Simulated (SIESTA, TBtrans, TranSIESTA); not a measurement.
# Transport through Ag chain with one bond drawn out by 0.3 Å, first of a series, part 5 of 5

How does the conductance change along a series of junctions, the first being Ag chain with one bond drawn out by 0.3 Å? The current runs along the third cell vector; the first and last atoms are layers of the leads.

SIESTA 5.4.2, TranSIESTA 5.4.2 and TBtrans 5.4.2; PBEsol, numerical atomic orbitals (DZP), PseudoDojo norm-conserving files converted to PSML; Green functions with half-infinite leads (the session's first sound run).

So far, transmission at the Fermi level: step 4 (T(E) at 0 V, case stretch 0.3 Å) 0.978; step 14 (another cell, case stretch 1.8 Å) 0.276; step 16 (another cell, case stretch 1.8 Å, bias 0.5 V) 0.263; step 19 (another cell, case stretch 2.5 Å, bias 0.5 V) 0.0739; step 20 (another cell, case stretch 3.2 Å) 0.00996.

### 22. The open system under bias, box 9 × 9 × 29.8 Å, case stretch 3.2 Å, bias 0.5 V

This step: PBEsol, numerical atomic orbitals (DZP), PseudoDojo norm-conserving files converted to PSML; open system by non-equilibrium Green functions (TranSIESTA 5.4.2).

At this level the bias starts from its own zero-bias density: 0.5 V.

Input file DEV.fdf:

```
SystemLabel DEV
NumberOfAtoms 10
NumberOfSpecies 1
%block ChemicalSpeciesLabel
  1 47 Ag
%endblock ChemicalSpeciesLabel
LatticeConstant 1.0 Ang
%block LatticeVectors
  9.000000 0.000000 0.000000
  0.000000 9.000000 0.000000
  0.000000 0.000000 29.800000
%endblock LatticeVectors
AtomicCoordinatesFormat Ang
%block AtomicCoordinatesAndAtomicSpecies
  4.500000 4.500000 1.330000 1
  4.500000 4.500000 3.990000 1
  4.500000 4.500000 6.650000 1
  4.500000 4.500000 9.310000 1
  4.500000 4.500000 11.970000 1
  4.500000 4.500000 17.830000 1
  4.500000 4.500000 20.490000 1
  4.500000 4.500000 23.150000 1
  4.500000 4.500000 25.810000 1
  4.500000 4.500000 28.470000 1
%endblock AtomicCoordinatesAndAtomicSpecies
XC.Functional GGA
XC.Authors PBEsol
PAO.BasisSize DZP
PAO.EnergyShift 0.01 Ry
PAO.SplitNorm 0.15
Mesh.Cutoff 300 Ry
ElectronicTemperature 300 K
Spin non-polarized
MaxSCFIterations 120
SCF.MustConverge true
SCF.DM.Tolerance 0.002
SCF.H.Tolerance 0.03 eV
TS.SCF.DM.Tolerance 0.0001
TS.SCF.H.Tolerance 3.675e-04 Ry
SCF.Mixer.Method Pulay
SCF.Mixer.Weight 0.1
SCF.Mixer.History 4
WriteMullikenPop 1
%block kgrid.MonkhorstPack
  1 0 0 0.0
  0 1 0 0.0
  0 0 6 0.0
%endblock kgrid.MonkhorstPack
%block TS.Elecs
  Left
  Right
%endblock TS.Elecs
%block TS.Elec.Left
  HS ELEC.TSHS
  DM-init bulk
  chemical-potential Left
  semi-inf-direction -A3
  electrode-position 1
  bulk true
  Eta 0.0001 eV
  Out-of-core true
  tbt.Out-of-core false
%endblock TS.Elec.Left
%block TS.Elec.Right
  HS ELEC.TSHS
  DM-init bulk
  chemical-potential Right
  semi-inf-direction +A3
  electrode-position end -1
  bulk true
  Eta 0.0001 eV
  Out-of-core true
  tbt.Out-of-core false
%endblock TS.Elec.Right
%block TS.ChemPots
  Left
  Right
%endblock TS.ChemPots
%block TS.ChemPot.Left
  mu V/2
  contour.eq
    begin
      C-Left
      T-Left
    end
%endblock TS.ChemPot.Left
%block TS.Contour.C-Left
  part circle
  from -110.0 eV + V/2 to -10 kT + V/2
  points 40
  method g-legendre
%endblock TS.Contour.C-Left
%block TS.Contour.T-Left
  part tail
  from prev to inf
  points 10
  method g-fermi
%endblock TS.Contour.T-Left
%block TS.ChemPot.Right
  mu -V/2
  contour.eq
    begin
      C-Right
      T-Right
    end
%endblock TS.ChemPot.Right
%block TS.Contour.C-Right
  part circle
  from -110.0 eV - V/2 to -10 kT - V/2
  points 40
  method g-legendre
%endblock TS.Contour.C-Right
%block TS.Contour.T-Right
  part tail
  from prev to inf
  points 10
  method g-fermi
%endblock TS.Contour.T-Right
TS.Elecs.Neglect.Principal true
TS.Contours.Eq.Pole 2.5 eV
%block TS.Contours.nEq
  neq
%endblock TS.Contours.nEq
%block TS.Contour.nEq.neq
  part line
  from -|V|/2 - 5 kT to |V|/2 + 5 kT
  delta 0.02 eV
  method mid-rule
%endblock TS.Contour.nEq.neq
SaveElectrostaticPotential true
DM.UseSaveDM true
SolutionMethod transiesta
TS.Voltage 0.5 eV
TS.SCF.dQ.Converge false
TS.Contours.nEq.Eta 0.005 eV
```

The run is started by

```sh
$ OMP_NUM_THREADS=1 mpirun -n 4 siesta DEV.fdf > s5.scf0.5.out
```

Output:

```text
[...]
initatomlists: Number of atoms, orbitals, and projectors:     10   190   180
siesta: k-grid: Number of k-points = 4
ts: Voltage                                         =    0.5000 Volts
Attempting to read DM, EDM from TSDE file... Succeeded...
InitMesh: MESH = 96 x 96 x 320 = 2949120
[...]
iscf     Eharris(eV)        E_KS(eV)     FreeEng(eV)     dDmax    Ef(eV) dHmax(eV)
[...]
ts-scf:    8   -50463.345708   -50463.345729   -50463.345729  0.000173 -4.307026  0.001863
ts-q:    75.672    56.639     0.322    56.639     0.317 -0.497E-01
[...]
ts-q:    75.672    56.639     0.322    56.639     0.317 -0.497E-01
ts-scf:   11   -50463.345636   -50463.345564   -50463.345564  0.000042 -4.307026  0.000326
[...]
SCF Convergence by DM+H criterion
max |DM_out - DM_in|         :     0.0000416935
max |H_out - H_in|      (eV) :     0.0003256174
     Q(TS) - Q(dev)          :    -0.0496976920
SCF cycle converged after 11 iterations
Total charge                  [Q]  :    189.95030
Excess charge                [dQ]  : -4.96977E-02
siesta:         Total =  -42109.627948
siesta:         Fermi =      -4.307026
dhscf: Vacuum level (max, mean) =    0.299229   -0.142691 eV
Job completed
```

Run time: 11 s. Hardware: 4 MPI ranks of Arm Neoverse V1, shared host; peak memory 0.99 GiB.

The open region is not held to a fixed charge; it ends 0.050 electron under neutrality, which can shift levels.

### 23. Transmission and current under bias, box 9 × 9 × 29.8 Å, case stretch 3.2 Å, bias 0.5 V

This step: PBEsol, numerical atomic orbitals (DZP), PseudoDojo norm-conserving files converted to PSML; open system by non-equilibrium Green functions (TBtrans 5.4.2).

Input file TBT.fdf:

```
TS.Voltage 0.5 eV
%block TBT.k
  1 0 0 0.0
  0 1 0 0.0
  0 0 1 0.0
%endblock TBT.k
%block TBT.Contour.line
  from -2.0125 eV to 2.0125 eV
  delta 0.025 eV
  method mid-rule
%endblock TBT.Contour.line
TBT.T.Bulk true
TBT.DOS.Gf true
TBT.T.Eig 3
TBT.Elecs.Eta 0.0001 eV
TBT.DOS.A true
TBT.Current.Orb true
%include DEV.fdf
```

The run is started by

```sh
$ OMP_NUM_THREADS=1 mpirun -n 4 tbtrans TBT.fdf > s5.tbt0.5.out
```

Output:

```text
[set-up: chosen lines alone; mixer, timer, moment and ruler lines and repeats of a warning are left out throughout]
                           *  WELCOME TO TBtrans  *
reinit: Reading from file TBT.fdf
reinit: System Label: DEV
tbt: Number of transport k-points = 1
tbt: Electronic temperature (reference)             =  300.0000 K
tbt: Voltage                                        =    0.5000 Volts
tbt:           >> Electrodes <<
tbt: >> Left
tbt:   Chemical shift                               =    0.250000 eV
tbt:   Electronic temperature                       =  300.000000 K
[...]
tbt:   Chemical shift                               =   -0.250000 eV
tbt:   Electronic temperature                       =  300.000000 K
tbt:   Electrode self-energy imaginary Eta          =  0.1000E-03 eV
ts:              >> TBtrans contour <<
 Left principal cell is perfect!
 Right principal cell is perfect!
Region (4): [A]-device
  [ 4 -- 7 ]
  [ 1 -- 3 ]
  [ 4 -- 5 ]
  [ 8 -- 10 ]
  [ 6 -- 7 ]
Region (4): [TRI] device region
tbt: [memory] sum of electrode and sparse: 576.594 kB
tbt: Estimated file size of DEV.TBT.nc: 2.032 MB
[...]
Currents (ensure entire Fermi function window):
Left -> Right, V [V] / I [A]: 0.500000     V / 0.185138E-06 A
Left -> Right, V [V] / P [W]: 0.500000     V / -.451361E-07 W
```

Run time: 1.5 s. Hardware: 4 MPI ranks; peak memory 0.22 GiB.

The current is 0.370 μA for both spins, so I/V is 0.00956 G0. TBtrans prints one spin, half of that. By hand: Landauer's sum over the window from -0.25 to 0.25 eV: T at five even points is 0.00873, 0.00928, 0.00966, 0.00990, 0.0100, Simpson's rule gives a mean of 0.00957, and I ≈ 77.48 µS × 0.00957 × 0.5 V = 0.371 μA, with sharp Fermi edges.

### 24. Trend over the series

This step: conductance over a series of junctions (SIESTA post-processed).

The members are gathered to read the trend.

Table of conductance by stretch:

| stretch (Å) | conductance (G0 = 2e²/h, a cell) |
| --- | --- |
| 0.30 | 0.978 |
| 0.70 | 0.864 |
| 1.20 | 0.597 |
| 1.80 | 0.275 |
| 2.50 | 0.0768 |
| 3.20 | 0.00995 |

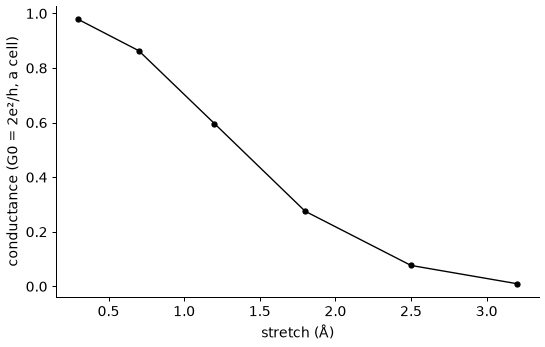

Conductance, plotted against stretch.

Thermopower against stretch:

| stretch (Å) | thermopower (μV/K) |
| --- | --- |
| 0.30 | -0.147 |
| 0.70 | -0.729 |
| 1.20 | -1.74 |
| 1.80 | -2.16 |
| 2.50 | -1.15 |
| 3.20 | -0.712 |

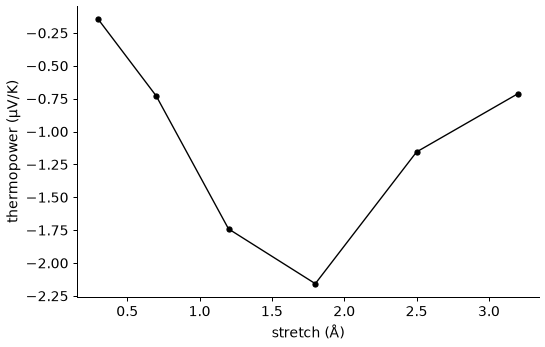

Thermopower, plotted against stretch.

### 25. Results

```
conductance, stretch 0.3 Å : 0.978 G₀
conductance, stretch 3.2 Å : 0.00995 G₀
```

In words: The conductance goes from 0.978 to 0.00995 G0 as the stretch goes from 0.3 to 3.2 Å, falling at every step. In the case stretch 0.3 Å the junction passes 98 % of what the lead's channels allow, close to ballistic. The geometry stands as built, unrelaxed. The gap nears the reach of the confined orbitals, which cut the vacuum tails short, so tunnelling comes out too weak there. The leads are evenly spaced chains of single atoms, an idealisation: real ones can dimerise or buckle, and some carry moments. Of the session's 36 records, 14 are not shown: repeated electrode runs and relaxations, cycles of the same form as earlier ones, some side tests of settings, or summaries that rest on unsound runs.

[Logs are printed without paths, hosts, clocks, repeated set-up lines and the standing remarks that a program may print on its own settings, such as how far it seeks lower states.]

[Hosts, paths, dates, database ids (printed as entryN), source tags and the programs' standing remarks are cut or masked in the printed files.]

[The hand estimate by Mott's formula is printed only where it lies within 25 % of the full integral.]
